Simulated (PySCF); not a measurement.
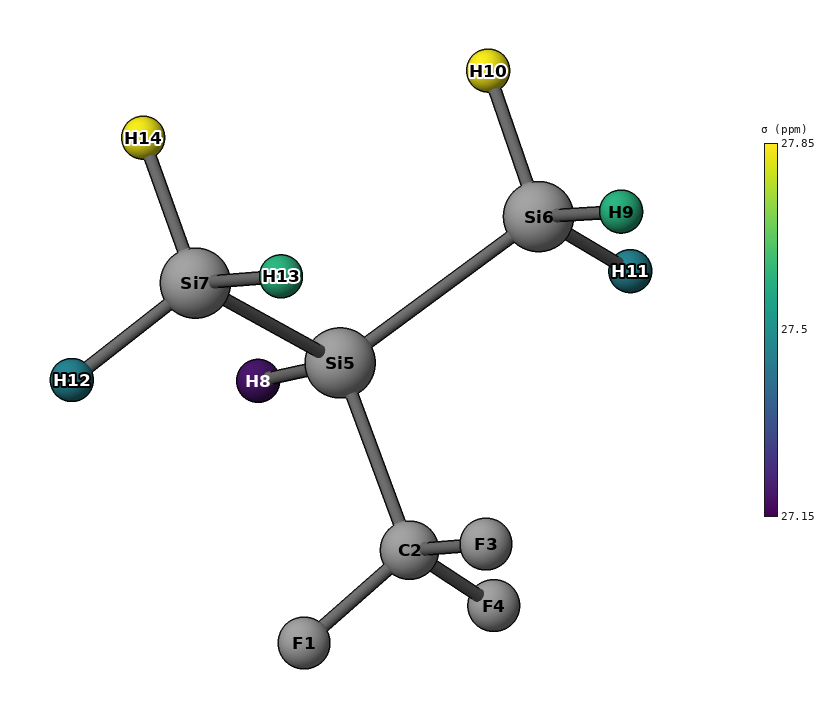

Atoms are coloured by their isotropic NMR shieldings (H only, the others grey). The computed structure is the end point of a PBE0-D3(BJ)/def2-SVP optimisation. No frequency run is at hand to confirm it as a minimum. Method: GIAO mPW1PW91/pcSseg-1 NMR shielding, non-relativistic, gas phase (PySCF 2.14.0).

List the isotropic NMR shieldings of the H atoms.

```tsv
atom	σ (ppm)
H8	27.19
H9	27.59
H10	27.83
H11	27.45
H12	27.46
H13	27.60
H14	27.83
```

Run time: the mPW1PW91/pcSseg-1 NMR shielding run behind this (14 atoms in its input) took 34 s on one thread of Arm Neoverse N1, with a peak memory of 0.85 GiB. The host was shared, so the time is rough.
